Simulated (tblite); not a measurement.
Geometry relaxation of C4H7AlBCl3

The run: geometry relaxation of C4H7AlBCl3. Method and program: GFN2-xTB geometry optimisation, gas phase (tblite 0.8.0).

It belongs to a series of runs on one base structure; here: H on C replaced by BCl2.

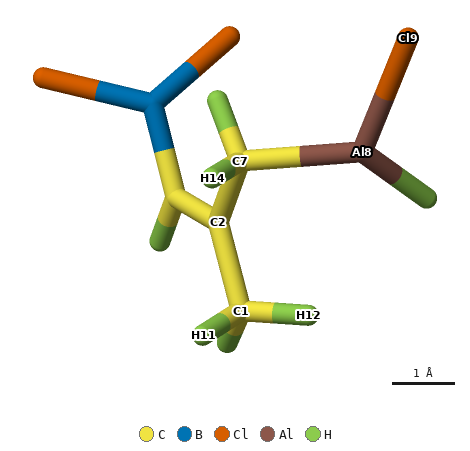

Figure 1. The starting structure (stick view, seen at a tilt; atoms are numbered from 1 in the order of the input). Sticks mark near contacts. Bond lengths as drawn: Al–C 2.00 Å, Al–Cl 2.22 Å, Al–H 1.61 Å, B–C 1.56 Å, B–Cl 1.84 Å, C–C 1.37 to 1.49 Å and C–H 1.09 to 1.13 Å.

**Input**
```
{"job": {"kind": "relax", "xc": "GFN2-xTB", "basis": "xTB"}, "charge": 0, "multiplicity": 1}
C     -1.830600    -0.601000     0.478800
C     -0.433800    -0.479700    -0.010300
C      0.459400    -1.417300     0.429500
B      1.916700    -1.265500    -0.098200
Cl     2.690900    -2.738500    -0.891200
Cl     3.026800    -0.240500     0.959000
C      0.014400     0.613000    -0.923200
Al    -0.255200     2.425500    -0.130500
Cl     0.940300     4.088200    -0.984000
H     -1.907400    -1.381200     1.251900
H     -2.420000    -0.866300    -0.449500
H     -2.168400     0.401800     0.847800
H      0.147400    -2.215200     1.102700
H     -0.532300     0.581000    -1.884000
H      1.078000     0.487300    -1.105400
H     -0.733900     2.617200     1.395100
```

The first line tells a small driver script what to run in tblite; the rest is the geometry in Å.

Launch command:
```bash
OMP_NUM_THREADS=1 python <driver script> task.json out
```

**Output**
```
step      E/eV     max force
  0    -766.13470    2.884
  1    -766.55211    2.292
  2    -766.99665    1.455
  3    -767.09058    0.988
  4    -767.17528    0.604
  5    -767.20271    0.476
  6    -767.22247    0.298
  7    -767.23480    0.286
  8    -767.24727    0.341
  9    -767.25707    0.267
 10    -767.26478    0.216
 11    -767.27126    0.200
 12    -767.27749    0.189
 13    -767.28357    0.211
 14    -767.29015    0.205
 15    -767.29696    0.211
 16    -767.30342    0.199
 17    -767.30951    0.191
 18    -767.31531    0.194
 19    -767.32087    0.191
 20    -767.32615    0.186
 21    -767.33083    0.205
 22    -767.33511    0.173
 23    -767.33939    0.175
 24    -767.34374    0.170
 25    -767.34872    0.237
 26    -767.35566    0.282
 27    -767.36570    0.290
 28    -767.37926    0.307
 29    -767.39646    0.275
 30    -767.41773    0.366
 31    -767.44805    0.419
 32    -767.49048    0.575
 33    -767.48407    1.064
 34    -767.53679    0.715
 35    -767.56474    0.752
 36    -767.59218    0.298
 37    -767.61030    0.414
 38    -767.63952    0.364
 39    -767.66343    0.395
 40    -767.68919    0.410
 41    -767.71987    0.418
 42    -767.76140    0.614
 43    -767.81734    0.822
 44    -767.89798    1.287
 45    -767.98196    1.142
 46    -768.13343    0.699
 47    -768.18528    0.670
 48    -768.25391    0.777
 49    -768.31335    0.740
 50    -768.37588    0.865
 51    -768.42065    0.616
 52    -768.44650    0.481
 53    -768.46086    0.358
 54    -768.48226    0.401
 55    -768.49072    0.277
 56    -768.49491    0.152
 57    -768.49815    0.139
 58    -768.50184    0.213
 59    -768.50500    0.229
 60    -768.50829    0.178
 61    -768.51089    0.100
 62    -768.51258    0.106
 63    -768.51391    0.097
 64    -768.51543    0.106
 65    -768.51721    0.114
 66    -768.51911    0.123
 67    -768.52103    0.135
 68    -768.52304    0.123
 69    -768.52531    0.129
 70    -768.52779    0.136
 71    -768.53016    0.119
 72    -768.53228    0.114
 73    -768.53416    0.106
 74    -768.53574    0.081
 75    -768.53712    0.101
 76    -768.53844    0.112
 77    -768.53981    0.105
 78    -768.54133    0.089
 79    -768.54281    0.085
 80    -768.54391    0.073
 81    -768.54462    0.059
 82    -768.54516    0.052
 83    -768.54564    0.057
 84    -768.54605    0.048
 85    -768.54635    0.030
 86    -768.54658    0.031
 87    -768.54680    0.035
 88    -768.54708    0.036
 89    -768.54737    0.041
 90    -768.54760    0.034
 91    -768.54774    0.024
 92    -768.54784    0.021
 93    -768.54793    0.020
 94    -768.54802    0.021
 95    -768.54810    0.020
 96    -768.54818    0.021
 97    -768.54827    0.021
 98    -768.54836    0.020
 99    -768.54845    0.024
100    -768.54854    0.030
101    -768.54866    0.032
102    -768.54882    0.033
103    -768.54898    0.027
104    -768.54909    0.023
105    -768.54917    0.020
106    -768.54925    0.023
107    -768.54938    0.022
108    -768.54951    0.025
109    -768.54960    0.027
110    -768.54967    0.025
111    -768.54973    0.021
112    -768.54981    0.018
113    -768.54987    0.012
114    -768.54990    0.012
115    -768.54992    0.012
116    -768.54995    0.014
117    -768.55000    0.018
118    -768.55009    0.021
119    -768.55017    0.018
120    -768.55023    0.015
121    -768.55026    0.014
122    -768.55030    0.014
123    -768.55034    0.017
124    -768.55038    0.012
125    -768.55040    0.006
```

**Trajectory as extended XYZ (Å, eV, eV/Å), 7 of the 126 frames kept, from step=0 to step=125**
```
16
Properties=species:S:1:pos:R:3:forces:R:3 step=0 energy=-766.13470
C    -1.8306   -0.6010    0.4788   -0.7610   0.6880  -1.0740
C    -0.4338   -0.4797   -0.0103    1.0940  -1.5220   1.1690
C     0.4594   -1.4173    0.4295   -0.3070   1.5500  -1.3740
B     1.9167   -1.2655   -0.0982    1.4630  -1.7910   1.7230
Cl    2.6909   -2.7385   -0.8912   -0.4960   1.5110   0.3690
Cl    3.0268   -0.2405    0.9590   -0.6840  -0.5140  -1.2280
C     0.0144    0.6130   -0.9232   -1.1450  -0.0990   0.1820
Al   -0.2552    2.4255   -0.1305    1.6590   1.7000   0.4020
Cl    0.9403    4.0882   -0.9840   -1.3510  -1.5220   0.7290
H    -1.9074   -1.3812    1.2519   -0.1870   0.5270  -0.4830
H    -2.4200   -0.8663   -0.4495    0.0730   0.1920   1.2130
H    -2.1684    0.4018    0.8478    0.0390  -0.7790  -0.1940
H     0.1474   -2.2152    1.1027    0.2000   0.2670  -0.3450
H    -0.5323    0.5810   -1.8840    0.2050  -0.2080   0.0300
H     1.0780    0.4873   -1.1054    0.2430   0.0170  -0.3180
H    -0.7339    2.6172    1.3951   -0.0440  -0.0180  -0.8000
16
Properties=species:S:1:pos:R:3:forces:R:3 step=21 energy=-767.33083
C    -1.8167   -0.5545    0.3999    0.0510  -0.0020  -0.0580
C    -0.3657   -0.5320    0.0308   -0.0030  -0.0080  -0.0590
C     0.5175   -1.4559    0.4410   -0.0790   0.0530  -0.0300
B     2.0372   -1.4504    0.1498   -0.0600   0.0700  -0.0600
Cl    2.7854   -2.7017   -0.7620    0.0730  -0.0570   0.1140
Cl    3.0272   -0.1319    0.7055   -0.0400   0.0120  -0.0680
C    -0.0030    0.5941   -0.8680   -0.0380   0.0800  -0.0020
Al   -0.0660    2.4169   -0.0033    0.0860  -0.0780   0.0330
Cl    0.7916    4.0148   -0.8926    0.0110   0.0100   0.0040
H    -2.0238   -1.2895    1.1740   -0.0230   0.0560  -0.0230
H    -2.4276   -0.7850   -0.4795    0.0670   0.0720   0.1800
H    -2.0772    0.4514    0.7532   -0.0850  -0.1680  -0.0240
H     0.1273   -2.2849    1.0192   -0.0090  -0.0350   0.0270
H    -0.7232    0.6250   -1.7020    0.0530  -0.0190   0.0120
H     0.9858    0.4334   -1.3170   -0.0190   0.0630  -0.0300
H    -0.7765    2.6590    1.3395    0.0150  -0.0490  -0.0160
16
Properties=species:S:1:pos:R:3:forces:R:3 step=42 energy=-767.76140
C    -1.8577   -0.6312    0.3640    0.1850   0.1670   0.0830
C    -0.4671   -0.5104   -0.1601    0.0140   0.0680  -0.1670
C     0.4842   -1.4074    0.2416   -0.0020  -0.0540  -0.1230
B     1.9816   -1.2926    0.1837    0.0200  -0.0240  -0.0420
Cl    3.0468   -2.6025    0.6336   -0.1400   0.2880  -0.0770
Cl    2.6996    0.2640   -0.1894   -0.0240   0.4150   0.2650
C    -0.2207    0.6414   -1.0330    0.2020  -0.2550  -0.3620
Al    0.3559    2.1924    0.1474    0.1410  -0.2090  -0.3630
Cl    1.1000    3.9264   -0.5690    0.1620  -0.0570   0.0090
H    -1.8992   -1.4032    1.1394   -0.2990   0.2060  -0.3320
H    -2.5745   -0.7889   -0.4380   -0.0430  -0.2660   0.0740
H    -2.0871    0.3502    0.7860   -0.1490  -0.0800   0.2060
H     0.1016   -2.2916    0.7300   -0.0980  -0.0580   0.2010
H    -1.0519    0.8502   -1.7373    0.2450  -0.1420   0.5450
H     0.6919    0.4586   -1.6278   -0.3340   0.1300  -0.1550
H    -0.3109    2.2537    1.5177    0.1210  -0.1290   0.2380
16
Properties=species:S:1:pos:R:3:forces:R:3 step=62 energy=-768.51258
C    -1.9150   -0.6637    0.3018    0.0010  -0.0160  -0.0600
C    -0.5320   -0.5115   -0.2436    0.0640   0.0450   0.0720
C     0.4688   -1.3514    0.2004   -0.0050  -0.0260   0.0430
B     1.9222   -1.0549    0.3084    0.0010  -0.0420  -0.0280
Cl    3.1041   -2.1540    0.9315   -0.0520   0.0310  -0.0170
Cl    2.5198    0.5994    0.0361    0.0000   0.0280  -0.0430
C    -0.3178    0.6068   -1.1331   -0.0600   0.0150   0.0380
Al    0.7372    1.9344    0.0896   -0.0040  -0.0190  -0.0030
Cl    1.3846    3.7544   -0.5359   -0.0140  -0.0290  -0.0270
H    -1.9854   -1.4700    1.0255    0.0220  -0.0310  -0.0050
H    -2.6379   -0.8366   -0.4933   -0.0200   0.0190  -0.0230
H    -2.1750    0.2744    0.7954   -0.0440  -0.0310  -0.0220
H     0.1188   -2.2604    0.6752    0.0120  -0.0160   0.0610
H    -1.2609    0.9643   -1.5442   -0.0110   0.0560  -0.0180
H     0.3624    0.3723   -1.9584    0.0630   0.0100   0.0010
H     0.1986    1.8055    1.5331    0.0490   0.0070   0.0310
16
Properties=species:S:1:pos:R:3:forces:R:3 step=83 energy=-768.54564
C    -1.9659   -0.7229    0.2359    0.0010  -0.0040   0.0200
C    -0.5530   -0.4905   -0.1963   -0.0290  -0.0120   0.0230
C     0.4499   -1.2985    0.2931    0.0100  -0.0050  -0.0130
B     1.9168   -1.0294    0.3156   -0.0040   0.0290   0.0360
Cl    3.0894   -2.1201    0.9584   -0.0160  -0.0060  -0.0080
Cl    2.5589    0.5701   -0.1245    0.0010  -0.0160  -0.0140
C    -0.3450    0.6507   -1.0629    0.0350  -0.0190   0.0410
Al    0.8071    1.9350    0.1085    0.0130  -0.0100  -0.0290
Cl    1.3514    3.7407   -0.6372    0.0150   0.0250   0.0030
H    -2.0591   -1.5735    0.9070    0.0210   0.0340  -0.0240
H    -2.6109   -0.8780   -0.6281    0.0000  -0.0150   0.0010
H    -2.3161    0.1736    0.7491   -0.0240  -0.0340   0.0050
H     0.1113   -2.1822    0.8239    0.0020   0.0140  -0.0290
H    -1.2844    1.0112   -1.4801   -0.0050   0.0140  -0.0030
H     0.3477    0.4396   -1.8880   -0.0070  -0.0040  -0.0060
H     0.4942    1.7834    1.6141   -0.0120   0.0080  -0.0030
16
Properties=species:S:1:pos:R:3:forces:R:3 step=104 energy=-768.54909
C    -1.9766   -0.7502    0.2250    0.0100   0.0030   0.0010
C    -0.5629   -0.4847   -0.1842    0.0130   0.0050   0.0090
C     0.4451   -1.2889    0.2995   -0.0030  -0.0090  -0.0050
B     1.9124   -1.0206    0.3238   -0.0110   0.0070   0.0100
Cl    3.0744   -2.1160    0.9781   -0.0050  -0.0040  -0.0030
Cl    2.5686    0.5604   -0.1481   -0.0010   0.0070   0.0000
C    -0.3524    0.6679   -1.0374   -0.0010   0.0080   0.0120
Al    0.8377    1.9489    0.0934    0.0000   0.0150   0.0070
Cl    1.4078    3.7491   -0.6499    0.0060  -0.0020  -0.0090
H    -2.0523   -1.6022    0.8942   -0.0060  -0.0130  -0.0030
H    -2.5989   -0.9275   -0.6520    0.0070  -0.0080   0.0120
H    -2.3703    0.1297    0.7330    0.0010   0.0120  -0.0090
H     0.1110   -2.1773    0.8241   -0.0070  -0.0080  -0.0110
H    -1.2944    1.0496   -1.4310   -0.0120  -0.0140  -0.0130
H     0.3138    0.4488   -1.8827    0.0010   0.0060   0.0020
H     0.5294    1.8221    1.6029    0.0080  -0.0030   0.0000
16
Properties=species:S:1:pos:R:3:forces:R:3 step=125 energy=-768.55040
C    -1.9801   -0.7640    0.2227    0.0020   0.0010  -0.0020
C    -0.5654   -0.4850   -0.1740    0.0030   0.0010   0.0000
C     0.4420   -1.3000    0.2918    0.0000   0.0010  -0.0020
B     1.9079   -1.0269    0.3242   -0.0020  -0.0010   0.0010
Cl    3.0735   -2.1336    0.9531   -0.0030  -0.0010   0.0010
Cl    2.5603    0.5636   -0.1195    0.0030  -0.0010   0.0010
C    -0.3569    0.6813   -1.0095   -0.0020   0.0020   0.0020
Al    0.8442    1.9726    0.1006   -0.0020  -0.0020  -0.0020
Cl    1.4397    3.7420   -0.6965   -0.0040  -0.0020  -0.0010
H    -2.0532   -1.6006    0.9116    0.0050  -0.0020   0.0030
H    -2.5826   -0.9794   -0.6597    0.0010  -0.0010   0.0010
H    -2.4001    0.1222    0.6971    0.0000   0.0030  -0.0050
H     0.1074   -2.2014    0.7936   -0.0010   0.0040  -0.0010
H    -1.3005    1.0585   -1.4046   -0.0020   0.0020   0.0030
H     0.3127    0.4737   -1.8559    0.0010   0.0010   0.0010
H     0.5435    1.8861    1.6135    0.0000  -0.0040  -0.0010
```

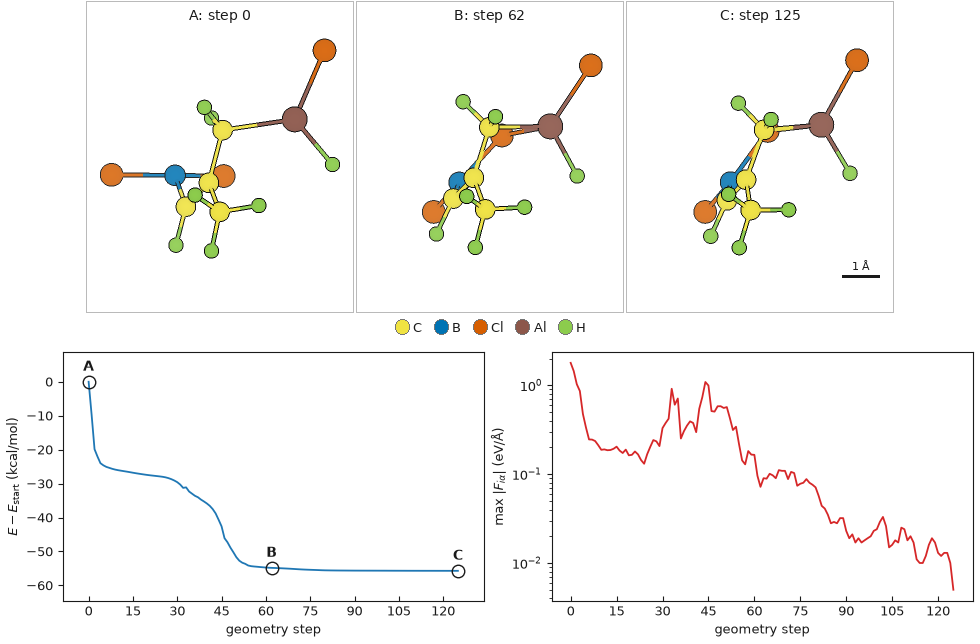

Figure 2. Frames of the relaxation (ball-and-stick view, seen at a tilt) above the curves, on which the letters mark them (steps are counted from 0).

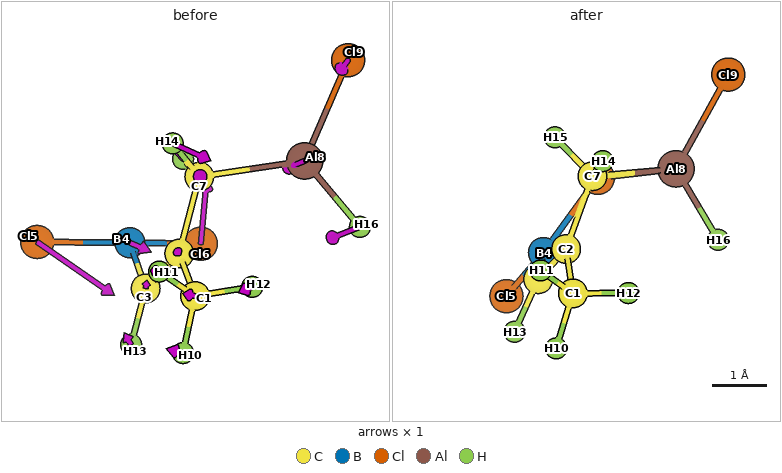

Figure 3. Before (left) and after (right) the relaxation, at one scale (ball-and-stick view, seen at a tilt). The pink arrows give the displacements, at true length. The energy falls by 55.7 kcal/mol in 125 geometry steps. The largest force component goes from 1.8 to 0.005 eV/Å. Cl5 moves most after the best rigid fit: 1.96 Å. Largest moves by element: Cl 1.96 Å, H 1.50 Å, Al 1.20 Å, B 0.47 Å, C 0.40 Å. Distances before and after: Cl6–Al8 4.366 → 2.231 Å, Al8–Cl9 2.219 → 2.030 Å, B4–Cl5 1.843 → 1.726 Å, C7–Al8 1.997 → 2.084 Å. New bonds form: Cl6–Al8 (4.37 → 2.23 Å). Among the angles that change: C2–C3–B4 115.8° → 128.2°, Al8–C7–H14 107.7° → 118.5°, C7–Al8–H16 121.6° → 112.0°. (Atoms are counted from 1 in the order of the input.)

**Key numbers**

```json
{"quantity": "outcome", "value": "converged"}
{"quantity": "total energy", "value": "−768.5504 eV"}
{"quantity": "hardware", "value": "1 CPU thread, shared host"}
{"quantity": "wall time", "value": "2.5 s"}
{"quantity": "peak memory", "value": "0.18 GiB"}
```

Hardware: one thread of Arm Neoverse N1. The machine was shared with other jobs.
